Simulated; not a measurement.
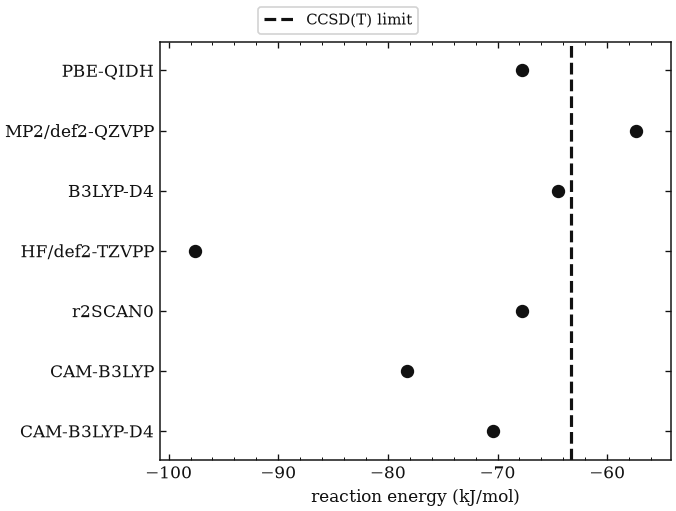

Electronic reaction energy of CH₆FNSSi (NC(F)([SiH3])S) + H₂ ([H][H]) → CH₆FNSi (NC(F)[SiH3]) + H₂S (S) (SMILES in brackets) at several levels (functionals in def2-TZVPP unless a basis is named), isolated molecules at PBE0-D4 triple-zeta geometries, minima by their frequencies, no zero-point or thermal terms. The line is frozen-core CCSD(T) at the basis limit (MP2 extrapolated from triple and quadruple zeta, plus CCSD(T) less MP2 in a smaller set). PBE-QIDH holds a correlation term that converges slowly with the basis, so part of the distance to the limit is basis error. No dispersion term is added to PBE-QIDH, r2SCAN0 and CAM-B3LYP. The distance of MP2/def2-QZVPP to the limit includes basis error.

> What range do the values span, the line included?

From −97.6 kJ/mol (HF/def2-TZVPP) to −57.4 kJ/mol (MP2/def2-QZVPP).

> Give the values.

| level | kJ/mol | less CCSD(T) limit |
| --- | --- | --- |
| PBE-QIDH | −67.7 | −4.5 |
| MP2/def2-QZVPP | −57.4 | 5.9 |
| B3LYP-D4 | −64.5 | −1.2 |
| HF/def2-TZVPP | −97.6 | −34.3 |
| r2SCAN0 | −67.8 | −4.5 |
| CAM-B3LYP | −78.2 | −15.0 |
| CAM-B3LYP-D4 | −70.4 | −7.2 |
| CCSD(T) limit | −63.3 | 0.0 |
